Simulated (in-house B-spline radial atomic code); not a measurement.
# Rh³⁸⁺: excited configurations in jj coupling

Aim: the energies of several excited configurations of Rh³⁸⁺ above a reference configuration, each from its own self-consistent run.

Program: in-house B-spline radial atomic code version 1. Level of theory: Dirac-Hartree-Fock, average of configuration, Fermi nucleus, basis-set limit. These are calculated values, not measurements, unless marked.

### 1 The system

| Quantity | Value |
| --- | --- |
| element | rhodium (Z = 45) |
| charge | +38 |
| electrons | 7 |
| configuration | 1s2 2s2 2p-2 2p+1 |
| Hamiltonian | Dirac-Coulomb |
| nucleus | Fermi, rms radius 4.495 fm |

In configurations, a minus sign after the shell means j = l − 1/2 and a plus sign j = l + 1/2; the count of electrons follows.

Settings, as recorded:

```ini
Z = 45
electrons = 7.0
configuration = 1s2 2s2 2p-2 2p+1
hamiltonian = dirac
method = hf
spin_polarised = False
nucleus = fermi
rms_radius = 4.4945
mass_number = 103
atomic_mass = 102.905494081
speed_of_light = 137.035999084
```

This reference run was done before. Its total energy is -3185.412457 hartree, and its levels are (the highest eight at most):

| orbital | occupation | energy (eV) | <r> (bohr) |
| --- | --- | --- | --- |
| 1s1/2 | 2 | -26213.9 | 0.03251 |
| 2s1/2 | 2 | -5914.64 | 0.1356 |
| 2p1/2 | 2 | -5755.15 | 0.1142 |
| 2p3/2 | 1 | -5602.57 | 0.1185 |

### 2 1s2 2s2 2p-1 2p+1 6s1

Settings: those of step 1 with these lines changed.

```diff
@@ -2,3 +2,3 @@
 electrons = 7.0
-configuration = 1s2 2s2 2p-2 2p+1
+configuration = 1s2 2s2 2p-1 2p+1 6s1
 hamiltonian = dirac
```

Results of the run (chosen fields of its result record, rounded):

```text
{
  "status": "converged",
  "iterations": 7,
  "energy [hartree]": {"total": -2996.05589717, "kinetic": 3167.10681241, "nuclear": -6315.91300043, "coulomb": 194.889681621, "exact_exchange": -42.1393907647},
  "breit [hartree]": {"gaunt": 1.945485, "retardation": -0.1093399, "frequency_dependence": -0.005073832},
  "qed [hartree]": {"self_energy": 2.251688, "uehling": -0.274958, "wichmann_kroll": 0.004696491},
  "recoil [hartree]": 0.01436216,
  "total_with_corrections [hartree]": -2992.22903718,
  "orbitals [hartree, bohr; first row names the columns]": [
    ["name", "occ", "eps", "<r>"],
    ["1s1/2", 2.0, -972.49167, 0.032474],
    ["2s1/2", 2.0, -222.80259, 0.13458],
    ["2p1/2", 1.0, -218.38197, 0.11304],
    ["2p3/2", 1.0, -212.26154, 0.11732],
    ["6s1/2", 1.0, -22.073568, 1.3248]
  ],
  "sum_r [bohr^k]": {"-1": 140.3554, "1": 1.889313, "2": 2.039293},
  "energy_minus_base [hartree]": 189.35656,
  "energy_minus_base_with_corrections [hartree]": 189.099506
}
```

Wall time 0.18 s (1 thread, shared host).

energy_minus_base is the energy less that of the reference run.

### 3 Run with 1s2 2s1 2p+3 6p+1

Settings: those of step 2 with these lines changed.

```diff
@@ -2,3 +2,3 @@
 electrons = 7.0
-configuration = 1s2 2s2 2p-1 2p+1 6s1
+configuration = 1s2 2s1 2p+3 6p+1
 hamiltonian = dirac
```

Results of the run:

```text
{
  "status": "converged",
  "iterations": 7,
  "energy [hartree]": {"total": -2977.84454013, "kinetic": 3121.8700179, "nuclear": -6255.43979582, "coulomb": 198.217525288, "exact_exchange": -42.4922874986},
  "breit [hartree]": {"gaunt": 1.887572, "retardation": -0.1349778, "frequency_dependence": -0.0171912},
  "qed [hartree]": {"self_energy": 2.138083, "uehling": -0.2592181, "wichmann_kroll": 0.004429687},
  "recoil [hartree]": 0.01358288,
  "total_with_corrections [hartree]": -2974.21225986,
  "orbitals [hartree, bohr; first row names the columns]": [
    ["name", "occ", "eps", "<r>"],
    ["1s1/2", 2.0, -971.81158, 0.032496],
    ["2s1/2", 1.0, -223.17251, 0.13458],
    ["2p3/2", 3.0, -211.23126, 0.1175],
    ["6p3/2", 1.0, -21.62985, 1.3265]
  ],
  "sum_r [bohr^k]": {"-1": 139.0115, "1": 1.878536, "2": 2.047734},
  "energy_minus_base [hartree]": 207.567917,
  "energy_minus_base_with_corrections [hartree]": 207.116284
}
```

It took 0.13 s on 1 thread, shared host.

### 4 Configuration 1s2 2s1 2p-2 2p+1 5s1

Settings: those of step 3 with these lines changed.

```diff
@@ -2,3 +2,3 @@
 electrons = 7.0
-configuration = 1s2 2s1 2p+3 6p+1
+configuration = 1s2 2s1 2p-2 2p+1 5s1
 hamiltonian = dirac
```

Results of the run:

```text
{
  "status": "converged",
  "iterations": 12,
  "energy [hartree]": {"total": -3000.1394342, "kinetic": 3170.46996993, "nuclear": -6331.35120473, "coulomb": 203.580855349, "exact_exchange": -42.8390547519},
  "breit [hartree]": {"gaunt": 2.102774, "retardation": -0.1344268, "frequency_dependence": -0.006239786},
  "qed [hartree]": {"self_energy": 2.122112, "uehling": -0.2606686, "wichmann_kroll": 0.004455288},
  "recoil [hartree]": 0.01354493,
  "total_with_corrections [hartree]": -2996.29788253,
  "orbitals [hartree, bohr; first row names the columns]": [
    ["name", "occ", "eps", "<r>"],
    ["1s1/2", 2.0, -970.48832, 0.032505],
    ["2s1/2", 1.0, -221.86128, 0.13621],
    ["2p1/2", 2.0, -216.50378, 0.11337],
    ["2p3/2", 1.0, -210.79379, 0.1176],
    ["5s1/2", 1.0, -32.758377, 0.91115]
  ],
  "sum_r [bohr^k]": {"-1": 140.6984, "1": 1.456713, "2": 1.005563},
  "energy_minus_base [hartree]": 185.273023,
  "energy_minus_base_with_corrections [hartree]": 185.030661
}
```

It took 0.25 s on 1 thread, shared host.

### 5 Run with 1s2 2s1 2p-2 2p+1 4f-1

Settings: those of step 4 with these lines changed.

```diff
@@ -2,3 +2,3 @@
 electrons = 7.0
-configuration = 1s2 2s1 2p-2 2p+1 5s1
+configuration = 1s2 2s1 2p-2 2p+1 4f-1
 hamiltonian = dirac
```

Results of the run:

```text
{
  "status": "converged",
  "iterations": 7,
  "energy [hartree]": {"total": -3015.82482936, "kinetic": 3185.28399901, "nuclear": -6367.83030659, "coulomb": 209.497818999, "exact_exchange": -42.7763407748},
  "breit [hartree]": {"gaunt": 2.095919, "retardation": -0.133558, "frequency_dependence": -0.006266997},
  "qed [hartree]": {"self_energy": 2.114683, "uehling": -0.2598493, "wichmann_kroll": 0.004441418},
  "recoil [hartree]": 0.01363076,
  "total_with_corrections [hartree]": -3011.99582904,
  "orbitals [hartree, bohr; first row names the columns]": [
    ["name", "occ", "eps", "<r>"],
    ["1s1/2", 2.0, -969.55269, 0.032504],
    ["2s1/2", 1.0, -221.52466, 0.13466],
    ["2p1/2", 2.0, -215.48833, 0.11336],
    ["2p3/2", 1.0, -209.771, 0.11758],
    ["4f5/2", 1.0, -47.725633, 0.45816]
  ],
  "sum_r [bohr^k]": {"-1": 141.509, "1": 1.002133, "2": 0.305559},
  "energy_minus_base [hartree]": 169.587628,
  "energy_minus_base_with_corrections [hartree]": 169.332715
}
```

Run time: 0.18 s. Hardware: 1 thread, shared host.

### 6 Configuration 1s2 2s1 2p-2 2p+1 6d+1

Settings: those of step 5 with these lines changed.

```diff
@@ -2,3 +2,3 @@
 electrons = 7.0
-configuration = 1s2 2s1 2p-2 2p+1 4f-1
+configuration = 1s2 2s1 2p-2 2p+1 6d+1
 hamiltonian = dirac
```

Results of the run:

```text
{
  "status": "converged",
  "iterations": 7,
  "energy [hartree]": {"total": -2989.41992197, "kinetic": 3158.71429165, "nuclear": -6306.61161139, "coulomb": 201.261200139, "exact_exchange": -42.7838023711},
  "breit [hartree]": {"gaunt": 2.095611, "retardation": -0.1336229, "frequency_dependence": -0.0062751},
  "qed [hartree]": {"self_energy": 2.114895, "uehling": -0.2598477, "wichmann_kroll": 0.004441391},
  "recoil [hartree]": 0.01348486,
  "total_with_corrections [hartree]": -2985.59123578,
  "orbitals [hartree, bohr; first row names the columns]": [
    ["name", "occ", "eps", "<r>"],
    ["1s1/2", 2.0, -970.91367, 0.032504],
    ["2s1/2", 1.0, -222.91143, 0.13466],
    ["2p1/2", 2.0, -216.86215, 0.11336],
    ["2p3/2", 1.0, -211.15874, 0.11758],
    ["6d5/2", 1.0, -21.320712, 1.2942]
  ],
  "sum_r [bohr^k]": {"-1": 140.1486, "1": 1.838213, "2": 1.962716},
  "energy_minus_base [hartree]": 195.992535,
  "energy_minus_base_with_corrections [hartree]": 195.737308
}
```

Run time: 0.21 s. Hardware: 1 thread, shared host.

### 7 Run with 1s2 2s2 2p-1 2p+2

Settings: those of step 6 with these lines changed.

```diff
@@ -2,3 +2,3 @@
 electrons = 7.0
-configuration = 1s2 2s1 2p-2 2p+1 6d+1
+configuration = 1s2 2s2 2p-1 2p+2
 hamiltonian = dirac
```

Results of the run:

```text
{
  "status": "converged",
  "iterations": 7,
  "energy [hartree]": {"total": -3179.82727427, "kinetic": 3351.75393917, "nuclear": -6725.0951776, "coulomb": 240.593309608, "exact_exchange": -47.0793454416},
  "breit [hartree]": {"gaunt": 2.119861, "retardation": -0.1454792, "frequency_dependence": -0.0107691},
  "qed [hartree]": {"self_energy": 2.251772, "uehling": -0.2738531, "wichmann_kroll": 0.004678387},
  "recoil [hartree]": 0.01462535,
  "total_with_corrections [hartree]": -3175.86643977,
  "orbitals [hartree, bohr; first row names the columns]": [
    ["name", "occ", "eps", "<r>"],
    ["1s1/2", 2.0, -963.78035, 0.032502],
    ["2s1/2", 2.0, -217.46615, 0.13551],
    ["2p1/2", 1.0, -212.01057, 0.11411],
    ["2p3/2", 2.0, -205.90486, 0.11847]
  ],
  "sum_r [bohr^k]": {"-1": 149.4483, "1": 0.6870697, "2": 0.09574737},
  "energy_minus_base [hartree]": 5.58518314,
  "energy_minus_base_with_corrections [hartree]": 5.46210379
}
```

Run time: 0.13 s. Hardware: 1 thread, shared host.

### 8 Run with 1s2 2s2 2p+3

Settings: those of step 7 with these lines changed.

```diff
@@ -2,3 +2,3 @@
 electrons = 7.0
-configuration = 1s2 2s2 2p-1 2p+2
+configuration = 1s2 2s2 2p+3
 hamiltonian = dirac
```

Results of the run:

```text
{
  "status": "converged",
  "iterations": 7,
  "energy [hartree]": {"total": -3173.74607779, "kinetic": 3333.19826464, "nuclear": -6699.30787103, "coulomb": 244.320436317, "exact_exchange": -51.9569077146},
  "breit [hartree]": {"gaunt": 2.049997, "retardation": -0.1455295, "frequency_dependence": -0.01603146},
  "qed [hartree]": {"self_energy": 2.263165, "uehling": -0.2735572, "wichmann_kroll": 0.004672851},
  "recoil [hartree]": 0.01468075,
  "total_with_corrections [hartree]": -3169.84868029,
  "orbitals [hartree, bohr; first row names the columns]": [
    ["name", "occ", "eps", "<r>"],
    ["1s1/2", 2.0, -964.22752, 0.032498],
    ["2s1/2", 2.0, -217.57754, 0.13547],
    ["2p3/2", 3.0, -205.92414, 0.11843]
  ],
  "sum_r [bohr^k]": {"-1": 148.8753, "1": 0.6912115, "2": 0.09679834},
  "energy_minus_base [hartree]": 11.6663796,
  "energy_minus_base_with_corrections [hartree]": 11.4798633
}
```

Run time: 0.09 s. Hardware: 1 thread, shared host.

### 9 The excitation energies

| net move | configuration | energy above the reference (eV) | with Breit, QED, recoil (eV) | largest <r> (bohr) |
| --- | --- | --- | --- | --- |
| 2p1/2 → 2p3/2 | 1s2 2s2 2p-1 2p+2 | 151.98 | 148.63 | 0.136 |
| 2×2p1/2 → 2×2p3/2 | 1s2 2s2 2p+3 | 317.46 | 312.38 | 0.135 |
| 2s → 4f5/2 | 1s2 2s1 2p-2 2p+1 4f-1 | 4614.71 | 4607.78 | 0.458 |
| 2s → 5s | 1s2 2s1 2p-2 2p+1 5s1 | 5041.54 | 5034.94 | 0.911 |
| 2p1/2 → 6s | 1s2 2s2 2p-1 2p+1 6s1 | 5152.65 | 5145.66 | 1.32 |
| 2s → 6d5/2 | 1s2 2s1 2p-2 2p+1 6d+1 | 5333.23 | 5326.28 | 1.29 |
| 2×2p1/2, 2s → 2×2p3/2, 6p3/2 | 1s2 2s1 2p+3 6p+1 | 5648.21 | 5635.92 | 1.33 |

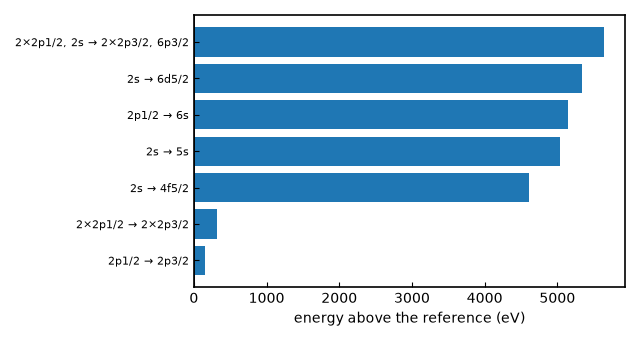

The configurations in order of energy, labelled by the net move of electrons.

The lowest of them is 2p1/2 → 2p3/2 at 151.98 eV and the highest 2×2p1/2, 2s → 2×2p3/2, 6p3/2 at 5648.21 eV. Two partly filled shells share a symmetry and can mix in the average, which may lower the energy, for: 2s → 5s; 2×2p1/2, 2s → 2×2p3/2, 6p3/2. These are averages over configurations, without correlation, not spectroscopic levels.
